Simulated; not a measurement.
# BClH6Si2: vertical energies of changing the electron count, by script

The task is vertical energies of changing the electron count, for BClH6Si2. SMILES: B[SiH2][SiH2]Cl.

Program: the Python package of the program. Level of theory: B3LYP/def2-SVPD. These are calculated values, not measurements.

## 1. The structure

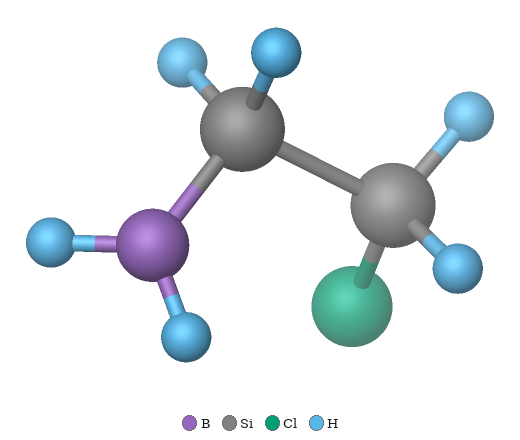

The structure that the script starts from, seen from a chosen angle (boron purple, silicon grey, chlorine teal, hydrogen blue).

The script reads bclh6si2.xyz:

```xyz
10

B    -1.04280    1.50560   -0.09620
Si    0.44510    0.50440   -0.65760
Si    0.57660   -1.30550    0.62070
Cl   -1.05960   -2.43990    0.43890
H    -1.81830    1.92720   -0.97160
H    -1.58760    1.30500    0.93010
H     1.69390    1.32050   -0.51320
H     0.32560    0.11270   -2.06560
H     1.77500   -2.08840    0.25800
H     0.77520   -0.89270    2.05960
```

## 2. Script

Input file bclh6si2.py:

```python
# -*- coding: utf-8 -*-
"""Vertical ionisation energy of BClH6Si2."""

import dft as az

BASIS_SET = "def2-SVPD"
XC = "b3lyp"


def energy(molecule, charge=0, unpaired=0):
    calc = molecule.calculation().basis(gaussian=BASIS_SET).functional(XC)
    if charge:
        calc = calc.charge(charge)
    if unpaired:
        calc = calc.spin("collinear", total=unpaired)
    report = calc.run(threads=1, pin="off").report
    if report["published_state_doubts"]:
        print("  doubts:", report["published_state_doubts"])
    return report["free_energy_ev"]

mol = az.Crystal.molecule_from_extxyz("bclh6si2.xyz")

# delta-SCF style differences, no relaxation
parent = energy(mol, 0, 0)
cation = energy(mol, 1, 1)
print(f"E(N)   = {parent:.5f} eV")
print(f"E(N-1) = {cation:.5f} eV  (1 unpaired)")
print(f"vertical ionisation energy {cation - parent:.3f} eV")
```

## 3. The run

Started as:

```bash
python bclh6si2.py
```

The log of the run:

```text
E(N)   = -29043.90416 eV
E(N-1) = -29034.04241 eV  (1 unpaired)
vertical ionisation energy 9.862 eV
```

Wall time 26 s (1 thread of Arm Neoverse V2, shared host); peak memory 0.49 GiB.

## 4. What each run gave

One row for each of the 2 runs:

```
run               system  unpaired or total moment  energy (eV)  <S²>  SCF cycles  CPU time (s)
  1             BClH6Si2                   not set  -29043.9042  0.00          14             6
  2  BClH6Si2, charge +1                         1  -29034.0424  0.75          31            20
```

Totals carry meaning only in balanced differences at one level of theory.

## 5. Outcome

```
                  quantity     value
vertical ionisation energy  9.862 eV
             runs compared         2
```

What this shows: The ionisation energy is a difference of two total energies at the neutral geometry. At this unrelaxed geometry removing an electron costs 9.86 eV. What to keep in mind:
- The geometry is a force-field or estimated start, not a minimum of this method, and the basis set is short of its limit. All parts are taken at fixed geometry, without zero-point energy. At an unrelaxed start these energies can be a whole eV from those at the minimum, and a small affinity can change sign.
- b3lyp holds the VWN-RPA fit, as in Gaussian; the form of ORCA and Turbomole is b3lyp5.
